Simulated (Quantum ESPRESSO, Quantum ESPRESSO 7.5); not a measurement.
**MoGe2N4, 1 layer against a metal electrode: a series in the charge of the slab**

Aim: how the results for MoGe2N4, 1 layer against a metal electrode change with the charge of the slab.

Calculated with Quantum ESPRESSO 7.5; plane-wave DFT, PBE, GBRV ultrasoft pseudopotentials (geometry by pw.x at PBE-D3(BJ), GBRV ultrasoft).

### Step 1. The starting structure

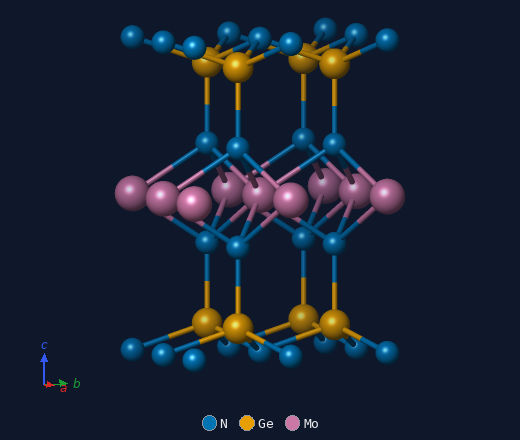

The cell as given, from the side, with the c axis up (nitrogen blue, germanium orange, molybdenum pink). 2×2×1 cells are drawn. Bonds to atoms that aren't drawn are left out. Some periodic images of atoms are drawn too.

The cell holds 7 atoms: 4 N, 2 Ge and 1 Mo. Cell: a = 3.020 Å, b = 3.020 Å, c = 23.109 Å, α = 90.0°, β = 90.0°, γ = 120.0°. It derives from MoGe2N4. Vacuum lies along c.

Set-up: The slab is relaxed neutral under PBE-D3(BJ), then held. ESM with bc3: vacuum below and a metal electrode about 6 Å above the top atoms. Fermi-Dirac smearing of 0.004 Ry and a dense mesh. Charges are set per cell from the starting area.

Members 2, 3, 4.5, 6, 7 and 8 took the same steps and show in the table alone.

### Step 2. Variable-cell relaxation of the reference

What the set-up leaves free in this member is relaxed.

ref.relax.in

```
&control
  prefix = 'ref.relax'
  outdir = './out'
  pseudo_dir = './pseudo'
  nstep = 80
  forc_conv_thr = 0.0004
  calculation = 'vc-relax'
  etot_conv_thr = 1e-06
/
&system
  ibrav = 0
  nat = 7
  ntyp = 3
  ecutwfc = 50
  ecutrho = 250
  vdw_corr = 'grimme-d3'
  dftd3_version = 4
  occupations = 'smearing'
  smearing = 'fd'
  degauss = 0.004
/
&electrons
  conv_thr = 1e-09
  mixing_beta = 0.4
  electron_maxstep = 120
  mixing_mode = 'plain'
/
&ions
/
&cell
  cell_dofree = '2Dxy'
  press_conv_thr = 0.3
/
ATOMIC_SPECIES
  N   14.0070  n_pbe_v1.2.uspp.F.UPF
  Ge  72.6300  ge_pbe_v1.4.uspp.F.UPF
  Mo  95.9500  mo_pbe_v1.uspp.F.UPF
CELL_PARAMETERS angstrom
  3.02000000000000 0.00000000000000 0.00000000000000
  -1.51000000000000 2.61539671942900 0.00000000000000
  0.00000000000000 0.00000000000000 23.10909667960094
ATOMIC_POSITIONS crystal
  N   0.000000000000 0.000000000000 0.346184020558
  Ge  0.333333333300 0.666666666700 0.371618339050
  N   0.333333333300 0.666666666700 0.451240663779
  Mo  0.000000000000 0.000000000000 0.500000000000
  N   0.333333333300 0.666666666700 0.548759336221
  Ge  0.333333333300 0.666666666700 0.628381660950
  N   0.000000000000 0.000000000000 0.653815979442
K_POINTS automatic
  12 12 1 0 0 0
```

Command:

```sh
OMP_NUM_THREADS=1 mpirun -n 4 pw.x -nk 4 -in ref.relax.in > ref.relax.out
```

What it wrote:

```text
Program PWSCF v.7.5 starts
[citation notice left out]

     Parallel version (MPI & OpenMP), running on       4 processor cores
     Number of MPI processes:                 4
     Threads/MPI process:                     1

     MPI processes distributed on     1 nodes
[...]
Current dimensions of program PWSCF are:
     Max number of different atomic species (ntypx) = 10
     Max number of k-points (npk) =  40000
     Max angular momentum in pseudopotentials (lmaxx) =  4
     Message from routine setup:
     using ibrav=0 with symmetry is DISCOURAGED, use correct ibrav instead

     K-points division:     npool     =       4
     Subspace diagonalization in iterative solution of the eigenvalue problem:
     a serial algorithm will be used

     G-vector sticks info
     --------------------
     sticks:   dense  smooth     PW     G-vecs:    dense   smooth      PW
     Sum         559     439    139                82221    58631    9847

     Using Slab Decomposition

     bravais-lattice index     =            0
     lattice parameter (alat)  =       5.7070  a.u.
     unit-cell volume          =    1231.7543 (a.u.)^3
     number of atoms/cell      =            7
     number of atomic types    =            3
     number of electrons       =        62.00
     number of Kohn-Sham states=           37
     kinetic-energy cutoff     =      50.0000  Ry
     charge density cutoff     =     250.0000  Ry
     scf convergence threshold =      1.0E-09
     mixing beta               =       0.4000
     number of iterations used =            8  plain     mixing
     energy convergence thresh.=      1.0E-06
     force convergence thresh. =      4.0E-04
     press convergence thresh. =      3.0E-01
     Exchange-correlation= SLA  PW   PBE  PBE
                           (   1   4   3   4   0   0   0)
     nstep                     =           80

     celldm(1)=   5.706973  celldm(2)=   0.000000  celldm(3)=   0.000000
     celldm(4)=   0.000000  celldm(5)=   0.000000  celldm(6)=   0.000000

     crystal axes: (cart. coord. in units of alat)
               a(1) = (   1.000000   0.000000   0.000000 )
               a(2) = (  -0.500000   0.866025   0.000000 )
               a(3) = (   0.000000   0.000000   7.652019 )

     reciprocal axes: (cart. coord. in units 2 pi/alat)
               b(1) = (  1.000000  0.577350 -0.000000 )
               b(2) = (  0.000000  1.154701  0.000000 )
               b(3) = (  0.000000 -0.000000  0.130684 )

     PseudoPot. # 1 for N  read from file:
     ./pseudo/n_pbe_v1.2.uspp.F.UPF
     Pseudo is Ultrasoft + core correction, Zval =  5.0
     Generated by new atomic code, or converted to UPF format
     Using radial grid of  729 points,  4 beta functions with:
                l(1) =   0
                l(2) =   0
                l(3) =   1
                l(4) =   1
     Q(r) pseudized with  8 coefficients,  rinner =    0.900   0.900   0.900

     PseudoPot. # 2 for Ge read from file:
     ./pseudo/ge_pbe_v1.4.uspp.F.UPF
     Pseudo is Ultrasoft + core correction, Zval = 14.0
     Generated by new atomic code, or converted to UPF format
     Using radial grid of  873 points,  6 beta functions with:
                l(1) =   0
                l(2) =   0
                l(3) =   1
                l(4) =   1
                l(5) =   2
                l(6) =   2
     Q(r) pseudized with  8 coefficients,  rinner =    1.400   1.400   1.400
                                                       1.400   1.400

     PseudoPot. # 3 for Mo read from file:
     ./pseudo/mo_pbe_v1.uspp.F.UPF
     Pseudo is Ultrasoft + core correction, Zval = 14.0
     Generated by new atomic code, or converted to UPF format
     Using radial grid of  889 points,  6 beta functions with:
                l(1) =   0
                l(2) =   0
                l(3) =   1
                l(4) =   1
                l(5) =   2
                l(6) =   2
     Q(r) pseudized with  6 coefficients,  rinner =    1.000   1.000   1.000
                                                       1.000   1.000

     atomic species   valence    mass     pseudopotential
     N                 5.00    14.00700     N ( 1.00)
     Ge               14.00    72.63000     Ge( 1.00)
     Mo               14.00    95.95000     Mo( 1.00)

     12 Sym. Ops. (no inversion) found

   Cartesian axes

     site n.     atom                  positions (alat units)
         1        N      tau(   1) = (   0.0000000   0.0000000   2.6490066  )
         2        Ge     tau(   2) = (  -0.0000000   0.5773503   2.8436305  )
         3        N      tau(   3) = (  -0.0000000   0.5773503   3.4529020  )
         4        Mo     tau(   4) = (   0.0000000   0.0000000   3.8260094  )
         5        N      tau(   5) = (  -0.0000000   0.5773503   4.1991167  )
         6        Ge     tau(   6) = (  -0.0000000   0.5773503   4.8083883  )
         7        N      tau(   7) = (   0.0000000   0.0000000   5.0030121  )

     --------------------------------------------
     DFT-D3 Dispersion Correction (3-body terms):
     --------------------------------------------
       Reference C6 values for interpolation:

         atom   Coordination number   C6
         N          0.000            50.54
         N          0.994            44.25
         N          2.014            39.35
         N          2.990            31.16
         Ge         0.000           727.09
         Ge         0.943           633.70
         Ge         1.945           573.31
         Ge         2.919           459.90
         Ge         3.897           360.58
         Mo         0.000          1691.79
         Mo         1.942          1004.01
         Mo        11.056           674.22

       Values used:

         atom   Coordination number  R0_AB[au]  C6      C8
         N          3.044            2.478     31.27    689.91
         Ge         6.714            3.649    360.58  33210.59
         N          4.114            2.478     31.16    687.49
         Mo        12.045            3.547    674.22  77634.20
         N          4.114            2.478     31.16    687.49
         Ge         6.714            3.649    360.58  33210.59
         N          3.044            2.478     31.27    689.91

         Molecular C6 ( Ry / a.u.^6 ) =      7352.42

     number of k points=    19  Fermi-Dirac smearing, width (Ry)=  0.0040
                       cart. coord. in units 2pi/alat
        k(    1) = (   0.0000000   0.0000000   0.0000000), wk =   0.0138889
        k(    2) = (   0.0000000   0.0962250   0.0000000), wk =   0.0833333
[...]
the Fermi energy is     2.9577 ev

!    total energy              =    -647.42439712 Ry
     estimated scf accuracy    <          3.3E-10 Ry
     smearing contrib. (-TS)   =      -0.00000047 Ry
     internal energy E=F+TS    =    -647.42439665 Ry

     The total energy is F=E-TS. E is the sum of the following terms:
     one-electron contribution =   -4992.28252783 Ry
     hartree contribution      =    2522.84406114 Ry
     xc contribution           =    -157.96505867 Ry
     ewald contribution        =    1980.10002088 Ry
     DFT-D3 Dispersion         =      -0.12089217 Ry

     convergence has been achieved in   9 iterations

     negative rho (up, down):  2.055E-03 0.000E+00

     Forces acting on atoms (cartesian axes, Ry/au):

     atom    1 type  1   force =     0.00000000    0.00000000   -0.02684856
     atom    2 type  2   force =     0.00000000    0.00000000   -0.01376629
     atom    3 type  1   force =     0.00000000    0.00000000    0.01137332
     atom    4 type  3   force =     0.00000000    0.00000000    0.00000000
     atom    5 type  1   force =    -0.00000000   -0.00000000   -0.01137332
     atom    6 type  2   force =    -0.00000000   -0.00000000    0.01376629
     atom    7 type  1   force =     0.00000000    0.00000000    0.02684856

     Total force =     0.045601     Total SCF correction =     0.000041

     Computing stress (Cartesian axis) and pressure

     negative rho (up, down):  2.055E-03 0.000E+00
          total   stress  (Ry/bohr**3)                   (kbar)     P=       15.88
  -0.00002554   0.00000000  -0.00000000           -3.76        0.00       -0.00
   0.00000000  -0.00002554  -0.00000000            0.00       -3.76       -0.00
   0.00000000   0.00000000   0.00037486            0.00        0.00       55.14

     Energy error            =      5.7E-03 Ry
     Gradient error          =      2.7E-02 Ry/Bohr
     Cell gradient error     =      3.8E+00 kbar

     number of scf cycles    =   3
     number of bfgs steps    =   2

     enthalpy           old  =    -647.4186931139 Ry
     enthalpy           new  =    -647.4243971235 Ry

     CASE: enthalpy          _new < enthalpy          _old

     new trust radius        =       0.0742412229 bohr
     new conv_thr            =       0.0000000007 Ry

     new unit-cell volume =   1225.62839 a.u.^3 (   181.61939 Ang^3 )
     density =      2.71764 g/cm^3

CELL_PARAMETERS (angstrom)
   3.012480924  -0.000000000   0.000000000
  -1.506240462   2.608885008   0.000000000
   0.000000000   0.000000000  23.109096680

ATOMIC_POSITIONS (crystal)
N                0.0000000000        0.0000000000        0.3430472898
Ge               0.3333333333        0.6666666667        0.3677681923
N                0.3333333333        0.6666666667        0.4477873003
Mo              -0.0000000000       -0.0000000000        0.5000000000
N                0.3333333333        0.6666666667        0.5522126997
Ge               0.3333333333        0.6666666667        0.6322318077
N                0.0000000000        0.0000000000        0.6569527102

[...]
NEW-OLD atomic charge density approx. for the potential
     New effective cutoffs (rho, wfc):  250.82   50.25

     negative rho (up, down):  2.013E-03 0.000E+00

     total cpu time spent up to now is       74.0 secs

     per-process dynamical memory:   107.5 Mb

[...]
!    total energy              =    -647.42811969 Ry
[...]
Total force =     0.043603     Total SCF correction =     0.000034
[...]
number of bfgs steps    =   3
[...]
new trust radius        =       0.1049777432 bohr
[...]
!    total energy              =    -647.43117264 Ry
[...]
Total force =     0.032502     Total SCF correction =     0.000073
[...]
number of bfgs steps    =   4
[...]
new trust radius        =       0.0708247119 bohr
[...]
!    total energy              =    -647.43241833 Ry
[...]
Total force =     0.013421     Total SCF correction =     0.000006
[...]
number of bfgs steps    =   5
[...]
new trust radius        =       0.0136143884 bohr
[...]
!    total energy              =    -647.43262262 Ry
[...]
Total force =     0.002869     Total SCF correction =     0.000021
[...]
number of bfgs steps    =   6
[...]
new trust radius        =       0.0059682368 bohr
[...]
Self-consistent Calculation

     iteration #  1     ecut=    50.00 Ry     beta= 0.40
     Davidson diagonalization with overlap
     ethr =  1.00E-06,  avg # of iterations =  3.0

     Threshold (ethr) on eigenvalues was too large:
     Diagonalizing with lowered threshold

     Davidson diagonalization with overlap
     ethr =  2.03E-08,  avg # of iterations =  3.3

     negative rho (up, down):  1.860E-03 0.000E+00

     total cpu time spent up to now is      176.8 secs

     total energy              =    -647.43264092 Ry
     estimated scf accuracy    <       0.00000912 Ry

[...]
iteration #  9     ecut=    50.00 Ry     beta= 0.40
[...]
negative rho (up, down):  1.858E-03 0.000E+00

[...]
End of self-consistent calculation

          k = 0.0000 0.0000 0.0000 (  7335 PWs)   bands (ev):

   -59.1997 -33.2299 -33.0049 -33.0049 -23.0148 -23.0135 -22.9880 -22.9880
   -22.9880 -22.9880 -22.8093 -22.8093 -22.8093 -22.8093 -16.1966 -16.1124
   -13.5204 -12.0663  -6.2710  -3.8428  -1.9099  -1.9099  -1.3601  -0.7152
    -0.7152  -0.4770  -0.4770  -0.1544  -0.1544   0.4971   2.2806   4.6009
     4.7044   5.1791   5.1791   5.2417   5.2417

          k = 0.0000 0.0969 0.0000 (  7385 PWs)   bands (ev):

   -59.1943 -33.2206 -33.0528 -33.0153 -23.0224 -23.0217 -22.9802 -22.9802
   -22.9788 -22.9783 -22.8134 -22.8134 -22.8098 -22.8098 -16.0793 -15.9981
   -13.4297 -12.0561  -6.1748  -3.8637  -2.1140  -1.8000  -1.2778  -1.2706
    -1.1117  -0.8811  -0.6137  -0.3977  -0.2775   0.6398   2.3331   4.4907
     4.6975   5.1990   5.3660   5.4324   5.6829

          k = 0.0000 0.1939 0.0000 (  7413 PWs)   bands (ev):

   -59.1795 -33.1950 -33.1819 -33.0434 -23.0406 -23.0403 -22.9590 -22.9590
   -22.9570 -22.9563 -22.8241 -22.8241 -22.8107 -22.8107 -15.7335 -15.6606
   -13.1834 -12.0329  -5.9512  -3.9893  -2.7894  -2.5363  -2.2007  -1.5548
    -1.2881  -1.0383  -0.8938  -0.6228  -0.5920   0.6005   2.0214   4.4576
     4.7453   5.0915   5.8289   6.1921   6.3341

          k = 0.0000 0.2908 0.0000 (  7409 PWs)   bands (ev):

   -59.1592 -33.3545 -33.1599 -33.0816 -23.0643 -23.0642 -22.9312 -22.9312
   -22.9301 -22.9296 -22.8376 -22.8375 -22.8105 -22.8105 -15.1811 -15.1203
   -12.8549 -12.0175  -5.8799  -4.7484  -3.9918  -3.3562  -2.6710  -1.7690
    -1.6608  -0.9767  -0.8319  -0.7606  -0.7518   0.3467   1.4964   4.5398
     4.9346   4.9773   6.3736   6.5797   6.6729

          k = 0.0000 0.3877 0.0000 (  7363 PWs)   bands (ev):

   -59.1388 -33.5231 -33.1245 -33.1195 -23.0878 -23.0877 -22.9069 -22.9069
   -22.9061 -22.9061 -22.8483 -22.8482 -22.8074 -22.8074 -14.4770 -14.4304
   -12.5544 -12.0420  -6.5565  -6.1075  -4.5120  -3.4548  -2.9253  -2.1919
    -2.0248  -1.3199  -1.0358  -0.5154  -0.3005   0.0853   1.2459   4.5994
     4.9215   5.1226   6.1344   6.5900   6.8386

          k = 0.0000 0.4847 0.0000 (  7323 PWs)   bands (ev):

   -59.1238 -33.6440 -33.1470 -33.0984 -23.1050 -23.1050 -22.8957 -22.8953
   -22.8907 -22.8907 -22.8512 -22.8509 -22.8019 -22.8019 -13.7592 -13.7246
   -12.4060 -12.1425  -7.5276  -7.2260  -4.4239  -3.4281  -3.2402  -2.4747
    -2.2957  -1.5499  -1.1902  -0.2601  -0.0760   0.0736   1.2745   4.6840
     4.9372   5.1429   5.6184   6.4807   7.1355

[...]
-1.6584  -1.0810  -1.
[key lines of the parts left out:]
total energy              =    -647.43264236 Ry
the Fermi energy is     2.9849 ev
```

The job ended after 4.5 min (4 MPI ranks of Arm Neoverse V2, shared host; peak memory 0.81 GiB; 18 min of CPU time).

Step by step:

| step | energy less that of the first step (eV) | largest force (eV/Å) | volume (Å³) |
| --- | --- | --- | --- |
| 1 | 0.0000 | 1.4497 | 182.53 |
| 2 | -0.0779 | 0.8861 | 182.62 |
| 3 | -0.1555 | 0.6903 | 182.15 |
| 4 | -0.2062 | 0.6679 | 181.62 |
| 5 | -0.2477 | 0.4099 | 180.91 |
| 6 | -0.2647 | 0.1527 | 180.28 |
| 7 | -0.2675 | 0.0497 | 179.99 |
| 8 | -0.2677 | 0.0124 | 179.88 |
| 9 | -0.2677 | 0.0069 | 179.83 |
| 10 | -0.2678 | 0.0012 | 179.80 |
| 11 | -0.2662 | 0.0012 | 179.80 |

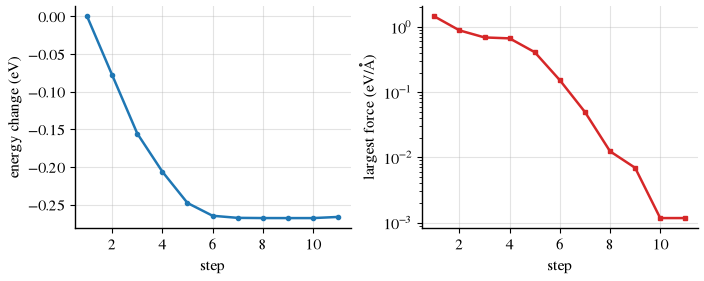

Energy and largest force along the relaxation.

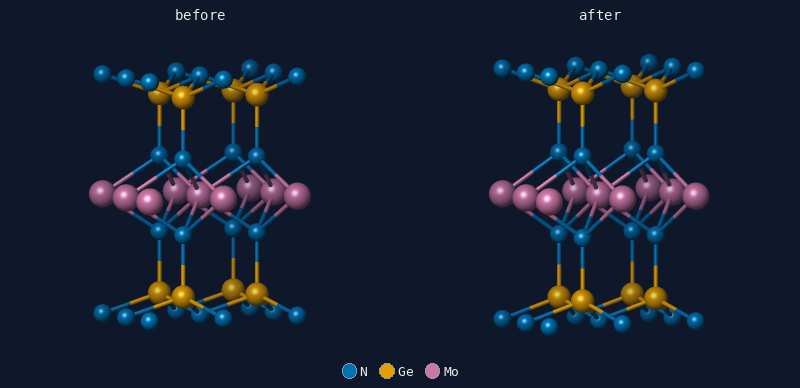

The structure before and after the relaxation, drawn at the same scale. Bonds to atoms that aren't drawn are left out.

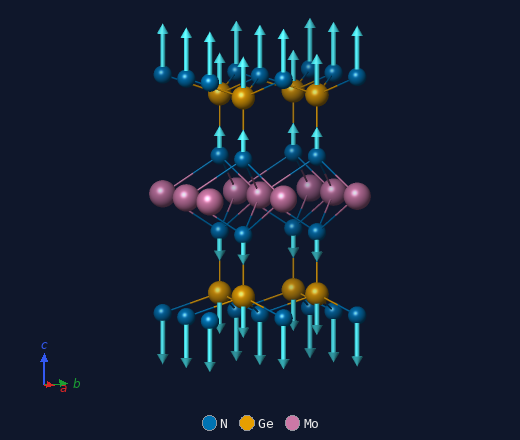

Displacements in the relaxation, exaggerated, measured against the changing cell; the longest in the cell stands for 0.17 Å. Bonds to atoms that aren't drawn are left out. 2×2×1 cells are drawn. Some periodic images of atoms are drawn too.

```
cell as run  before  after  change
      a (Å)   3.020  2.997  -0.7 %
      b (Å)   3.020  2.997  -0.7 %
```

The atoms that moved most (Å, along periodic axes as changes of fractional coordinates times the final cell, across vacuum about the mean position):

| atom | dx | dy | dz | length |
| --- | --- | --- | --- | --- |
| N7 | 0.000 | 0.000 | 0.170 | 0.170 |
| N1 | 0.000 | 0.000 | -0.170 | 0.170 |
| Ge6 | 0.000 | 0.000 | 0.123 | 0.123 |
| Ge2 | 0.000 | 0.000 | -0.123 | 0.123 |
| N5 | 0.000 | 0.000 | 0.087 | 0.087 |
| N3 | 0.000 | 0.000 | -0.087 | 0.087 |

 The last row is no step: it is a fresh SCF in the final cell with a new plane-wave basis, +2 meV from the row before.

Read from the output:

* free energy: -8808.7684 eV
* Fermi energy: 2.981 eV

(Continued in part 2 of 3.)

[Logs are printed without paths, hosts, clocks, repeated set-up lines and the standing remarks that a program may print on its own settings, such as how far it seeks lower states.]

[Hosts, paths, dates, database ids (printed as entryN), source tags and the programs' standing remarks are cut or masked in the printed files.]

[Maps of the electrostatic potential energy from the unnamed code leave out the sawtooth potential of an applied field or a dipole correction, so their vacuum need not be flat; planar profiles and work functions include it.]
